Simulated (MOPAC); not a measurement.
# PM6-DH2X run of CHF3 (SMILES FC(F)F)

Aim: the vertical ionisation energy of CHF3 at PM6-DH2X, from 2 runs. 

The calculation is run with MOPAC 23.2.5.

6 further runs of the same task are left out: 6 set aside as unsound or not needed.

**1. Starting point**

CHF3 has 5 atoms, charge 0, and is taken as a singlet. SMILES: `FC(F)F`. The shape was relaxed beforehand at PM6-DH2X.

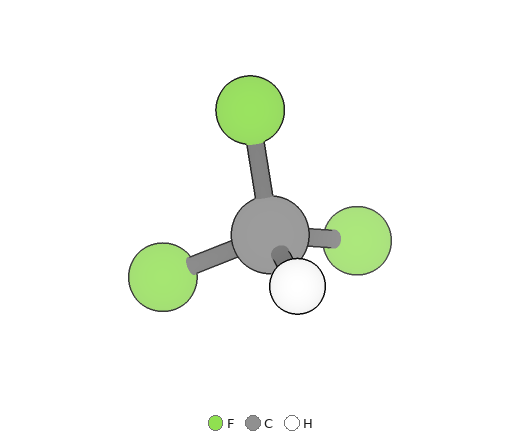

Viewed from a chosen angle; fluorine green, carbon grey, hydrogen white.

**2. Vibrational wavenumbers at PM6-DH2X**

mol.mop

```
pm6-dh2x force thermo(200,600,200) threads=1 aux(precision=6)
job CHF3

F -0.664419 1 -0.351561 1 1.061427 1
C 0.035886 1 0.114328 1 0.016890 1
F 1.022095 1 -0.778929 1 -0.150304 1
F -0.769889 1 -0.074960 1 -1.038204 1
H 0.386518 1 1.158862 1 0.136929 1
```

Run with:

```bash
$ mopac mol.mop
```

mol.out (excerpt; [...] marks lines left out):

```text
MOPAC v23.2.5
PM6-DH2X CALCULATION RESULTS
[...]
           Empirical Formula: C H F3  =     5 atoms
      MOLECULAR POINT GROUP   :   C3v
[...]
 DIPOLE           X         Y         Z       TOTAL
 POINT-CHG.     0.919    -1.187    -1.678     2.251
 HYBRID        -0.116     0.150     0.212     0.284
 SUM            0.803    -1.037    -1.466     1.967
          GRADIENT NORM =   0.09879
[...]
          ZERO POINT ENERGY      14.541 KCAL/MOL
[...]
 FREQUENCY           455.67         F 1 -- F 3         +16.6% ( 87.5%)     20.1%
[...]
 FREQUENCY           610.08         C 2 -- F 4         +18.5% (102.3%)      1.2%
[...]
 FREQUENCY          1115.60         C 2 -- H 5         +79.4% ( 89.3%)      0.0%
[...]
 FREQUENCY          1193.19         C 2 -- F 4         +22.2% ( 75.6%)     55.9%
[...]
 FREQUENCY          1300.25         F 1 -- C 2         +28.5% ( 87.7%)     87.6%
[...]
 FREQUENCY          2625.22         C 2 -- H 5         +97.0% (100.0%)    100.0%
[...]
   TEMP. (K)   PARTITION FUNCTION   H.O.F.    ENTHALPY  HEAT CAPACITY ENTROPY
                                   KCAL/MOL   CAL/MOLE    CAL/K/MOL  CAL/K/MOL
 298.00  VIB.     0.1357D+01                   475.6044     4.7435     2.2020
         ROT.     0.1131D+05                   888.2803     2.9808    21.5283
         INT.     0.1534D+05                  1363.8847     7.7243    23.7303
         TRA.     0.5664D+27                  1480.4672     4.9680    38.6532
         TOT.                     -162.685    2844.3518    12.6923    62.3835
 200.00  VIB.     0.1095D+01                   127.3838     2.3673     0.8165
         ROT.     0.6219D+04                   596.1613     2.9808    20.3396
[...]
           FORCE CONSTANT IN CARTESIAN COORDINATES (Millidynes/A)
    ATOM   CHEMICAL       X               Y               Z
   NUMBER   SYMBOL  FORCE CONSTANT  FORCE CONSTANT  FORCE CONSTANT
      1       F        7.983217        0.879642        0.829802
      2       C        8.373226        8.361565        8.332392
      3       F        1.423382        7.439446        0.829833
      4       F        1.424379        1.753335        6.514947
      5       H        1.220456        1.572435        2.453054
[...]
 * JOB ENDED NORMALLY *
[...]
```

Wall time 0.04 s (1 thread of Intel Xeon 6975P-C (Granite Rapids), shared host).

**3. The doublet cation: a single-point energy at PM6-DH2X**

job.mop

```
pm6-dh2x doublet 1scf disp charge=1 aux(precision=6) threads=1
CHF3

F -0.664419 1 -0.351561 1 1.061427 1
C 0.035886 1 0.114328 1 0.016890 1
F 1.022095 1 -0.778929 1 -0.150304 1
F -0.769889 1 -0.074960 1 -1.038204 1
H 0.386518 1 1.158862 1 0.136929 1
```

Run with:

```bash
$ mopac job.mop
```

job.out (excerpt; [...] marks lines left out):

```text
MOPAC v23.2.5
PM6-DH2X CALCULATION RESULTS
[...]
           Empirical Formula: C H F3  =     5 atoms
      MOLECULAR POINT GROUP   :   C3v
[...]
     SCF FIELD WAS ACHIEVED
[...]
                              SUM =        165.77643 KCAL/MOL = FINAL HEAT OF FORMATION
          TOTAL ENERGY            =      -1535.85933 EV
          ELECTRONIC ENERGY       =      -3298.75510 EV
          CORE-CORE REPULSION     =       1762.89577 EV
          COSMO AREA              =         79.13 SQUARE ANGSTROMS
          COSMO VOLUME            =         60.81 CUBIC ANGSTROMS
          IONIZATION POTENTIAL    =         21.663172 EV
          ALPHA SOMO LUMO (EV)    =        -21.663 -5.900
          BETA  SOMO LUMO (EV)    =        -23.239-13.917
          NO. OF ALPHA ELECTRONS  =         13
          NO. OF BETA  ELECTRONS  =         12
          MOLECULAR WEIGHT        =         70.0141         POINT GROUP:  C3v
[...]
                             CARTESIAN COORDINATES
   1    F       -0.664419000    -0.351561000     1.061427000
   2    C        0.035886000     0.114328000     0.016890000
   3    F        1.022095000    -0.778929000    -0.150304000
   4    F       -0.769889000    -0.074960000    -1.038204000
   5    H        0.386518000     1.158862000     0.136929000
           Empirical Formula: C H F3  =     5 atoms
      MOLECULAR POINT GROUP   :   C3v
[...]
              NET ATOMIC CHARGES AND DIPOLE CONTRIBUTIONS
  ATOM NO.   TYPE          CHARGE      No. of ELECS.   s-Pop       p-Pop
    1          F           0.106574        6.8934     1.97545     4.91797
    2          C           0.284980        3.7150     1.23351     2.48150
    3          F           0.106476        6.8935     1.97545     4.91807
    4          F           0.106551        6.8934     1.97544     4.91800
    5          H           0.395419        0.6046     0.60458
 DIPOLE           X         Y         Z       TOTAL
 POINT-CHG.     1.053     3.138     0.361     3.329
 HYBRID        -0.034    -0.100    -0.012     0.106
 SUM            1.019     3.037     0.349     3.223
[...]
                    (S**2)  =    0.753652
[...]
 * JOB ENDED NORMALLY *
[...]
```

Wall time 0.02 s (1 thread of Intel Xeon 6975P-C (Granite Rapids), shared host).

**4. Summary of results**

Level: PM6-DH2X.

| quantity | value |
| --- | --- |
| run 2, PM6-DH2X: heat of formation | -162.7 kcal/mol |
| doublet cation: total energy | -56.44179 Eh |
| doublet cation: HOMO energy (over α and β) | -21.66 eV |
| doublet cation: dispersion energy | -0.05 kJ/mol |
| doublet cation: heat of formation | 165.8 kcal/mol |
| doublet cation: ⟨S²⟩ | 0.754 |
| vertical ionisation energy (to the doublet cation) | 14.243 eV |

What this shows: The vertical ionisation energy comes to 14.24 eV (328 kcal/mol).
